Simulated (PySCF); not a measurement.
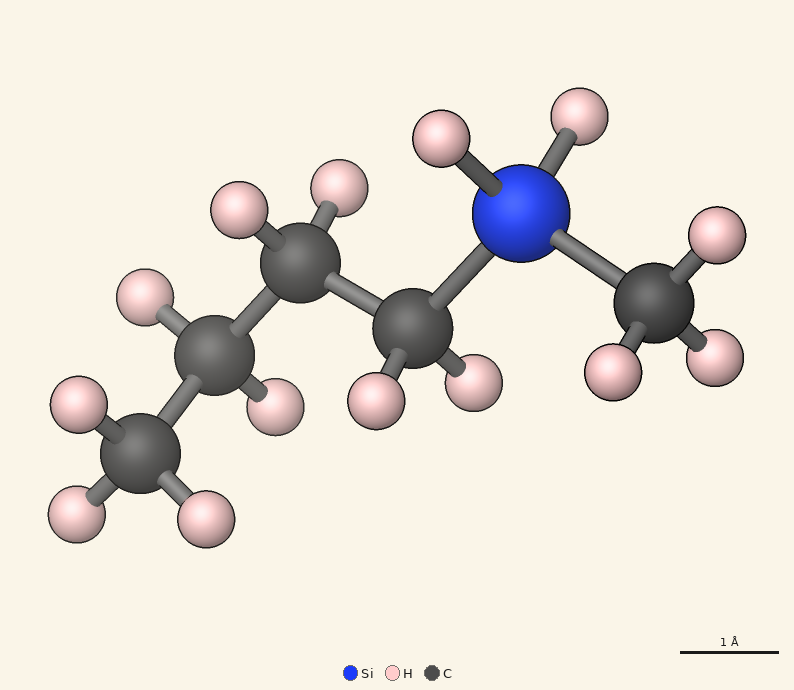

The picture shows a molecular structure as a ball-and-stick model. Every bond is drawn as one stick, whatever its order.

Computed geometry: PBE0-D3(BJ)/def2-SVP optimisation. No frequency run is at hand to confirm it as a minimum.

Question: Count the atoms of each element.

Answer: C₅H₁₄Si, 20 atoms: 5 carbon, 14 hydrogen and 1 silicon.

Question: Give a SMILES string for it.

Answer: CCCC[SiH2]C

Question: Does it have rings?

Answer: It has no ring.

Question: Count the bonded pairs by element.

Answer: 12 C–H, 3 C–C, 2 C–Si, 2 Si–H.

Question: Give the symmetry (Schoenflies symbol).

Answer: C1.

More results for the same structure follow; atom numbers are the same in all pictures, views and colours differ.

Shape

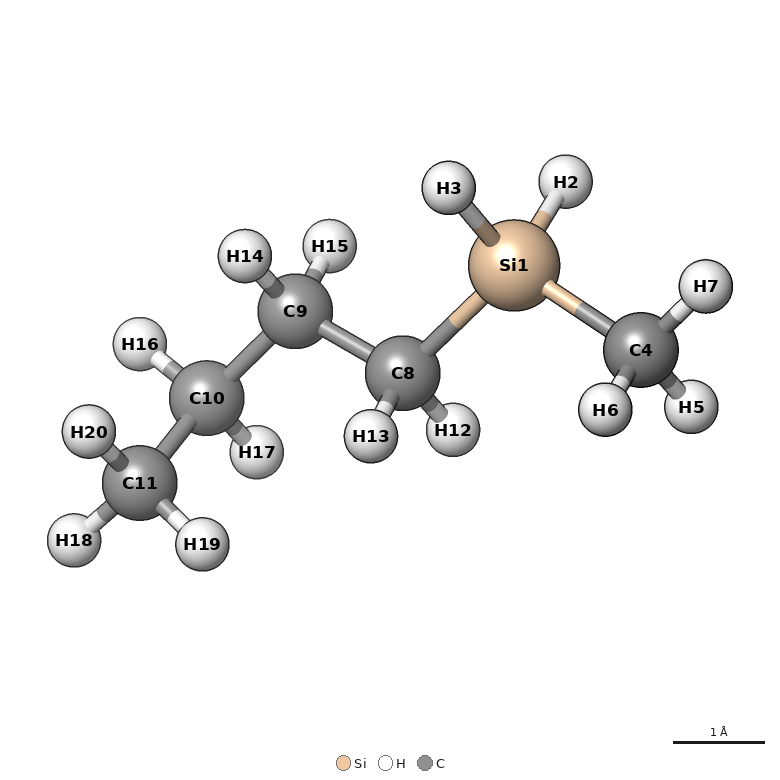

The atoms are numbered. No frequency run is at hand to confirm it as a minimum.

Give the bond lengths. Leave out bonds to hydrogen.

| bond | length (Å) | order |
| --- | --- | --- |
| Si1–C4 | 1.881 | single |
| Si1–C8 | 1.886 | single |
| C8–C9 | 1.528 | single |
| C9–C10 | 1.528 | single |
| C10–C11 | 1.521 | single |

Core levels

No frequency run is at hand to confirm it as a minimum. Level of theory: delta-SCF UKS SCAN, pcX-2 on the ionised atom (unc-x2c-TZVPall on a metal), pcseg-1 elsewhere, spin-free X2C (PySCF 2.14.0).

Give the core-electron binding energies (to vacuum; p and d levels without spin–orbit splitting) of Si1 1s, Si1 2p, C4 1s, C8 1s, C9 1s, C10 1s, C11 1s.

| atom | level | binding energy (eV) |
| --- | --- | --- |
| Si1 | 1s | 1845.9 |
| Si1 | 2p | 106.3 |
| C4 | 1s | 290.1 |
| C8 | 1s | 289.9 |
| C9 | 1s | 290.4 |
| C10 | 1s | 290.4 |
| C11 | 1s | 290.5 |

Charges

The questions are on ESP-fitted charges. No frequency run is at hand to confirm it as a minimum. Method: PBE0/pcSseg-1, gas phase (PySCF 2.14.0).

List the ESP-fitted charges.

```csv
atom,value (e)
Si1,0.62
H2,−0.16
H3,−0.17
C4,−0.68
H5,0.16
H6,0.16
H7,0.17
C8,−0.27
C9,−0.09
C10,0.16
C11,−0.32
H12,0.08
H13,0.08
H14,0.03
H15,0.01
H16,−0.01
H17,−0.01
H18,0.08
H19,0.07
H20,0.08
```

Dipole moment

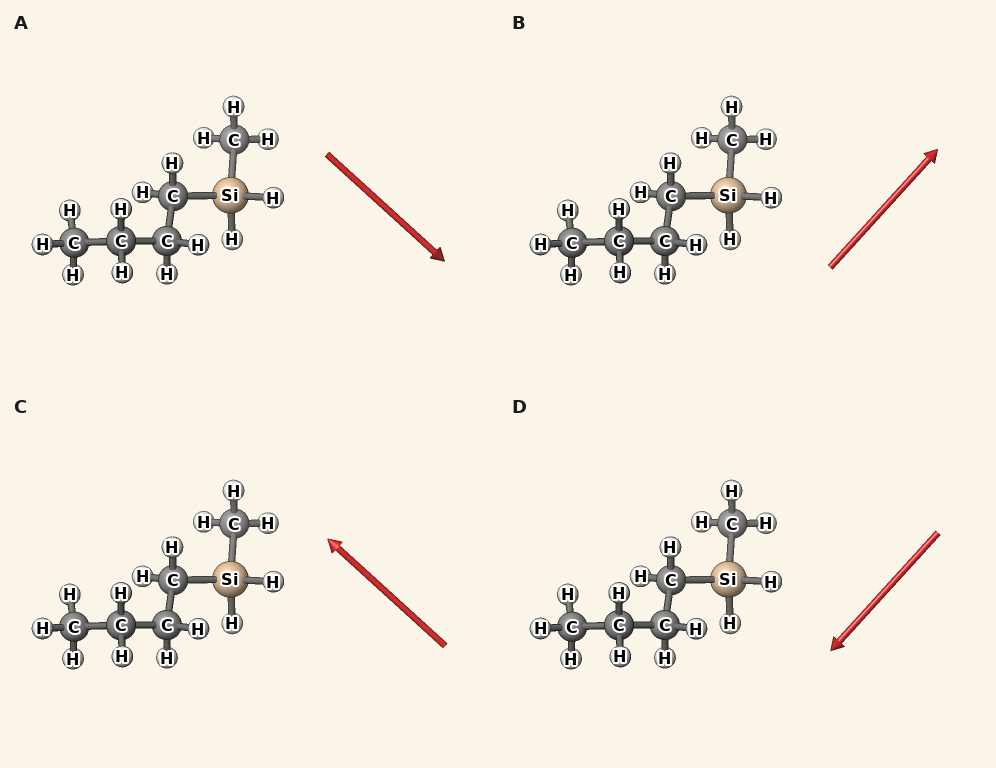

The same molecule four times, each with an arrow. No frequency run is at hand to confirm it as a minimum. Properties computed with ωB97X-D/def2-SVPD, gas phase (PySCF 2.14.0).

Question: Which arrow points along the dipole moment, from the negative to the positive end?

Answer: C. The dipole moment is 0.77 D.

Excitation

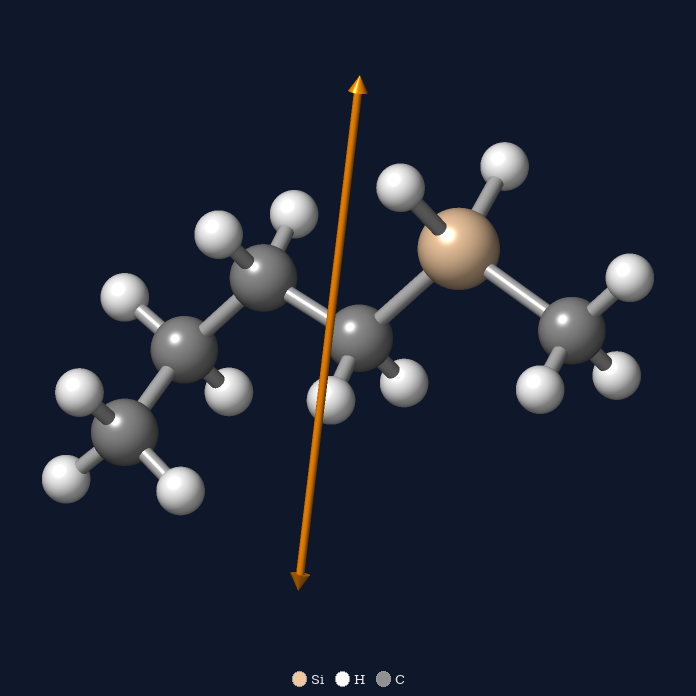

The double arrow shows the direction of the transition dipole to excited singlet state 7 (its length means nothing). No frequency run is at hand to confirm it as a minimum. Level of theory: TDDFT ωB97X-D/def2-SVPD, vertical, gas phase, core orbitals frozen in the response (PySCF 2.14.0).

Question: Where does the transition lie, and how strong is it?

Answer: 9.06 eV (137 nm), oscillator strength 0.096, mainly HOMO → LUMO+2 (weight 0.82); transition dipole 1.67 D.

Cost: 4 timed runs behind this (inputs of 20 atoms) took 71 s to 9.4 min of wall time each, on one thread of AMD EPYC. Of these: PBE0/pcSseg-1 NMR shielding, 71 s; PBE0-D3(BJ)/def2-SVP geometry optimisation, 2.5 min; TDDFT wB97X-D/def2-SVPD, 9.4 min. This isn't a like-for-like benchmark. The hosts were shared with other jobs, which can slow a run.
